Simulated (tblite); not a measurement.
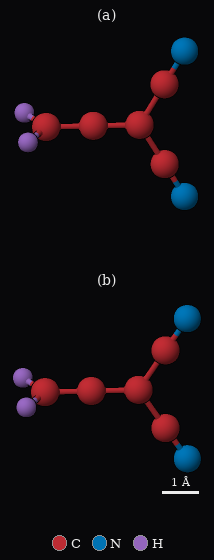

The structure of C$_{5}$H$_{2}$N$_{2}$ before (top) and after (bottom) a relaxation, at one scale.

A ball-and-stick model, seen at a tilt.

The calculation used tblite, GFN2-xTB geometry optimisation, gas phase. 

Summarise the run.

Answer. The atom that moves furthest after the best rigid fit is an N atom (0.11 Å). By element the largest moves are N 0.11 Å, C 0.06 Å, H 0.05 Å. Some distances before and after: C–C 1.289 → 1.318 Å, C–C 1.314 → 1.285 Å, C–N 1.166 → 1.144 Å, C–H 1.085 → 1.079 Å. Among the angles between lasting bonds that change: C–C–C 121.4° → 116.4°, C–C–C 119.5° → 121.8°, H–C–H 118.5° → 116.4°. After 21 geometry steps the energy has fallen by 12.1 kJ/mol.

Run time: the GFN2-xTB geometry optimisation behind this (9 atoms in its input) took 0.12 s of wall time on one thread of Arm Neoverse N1, with a peak memory of 0.18 GiB. The host was shared with other jobs.
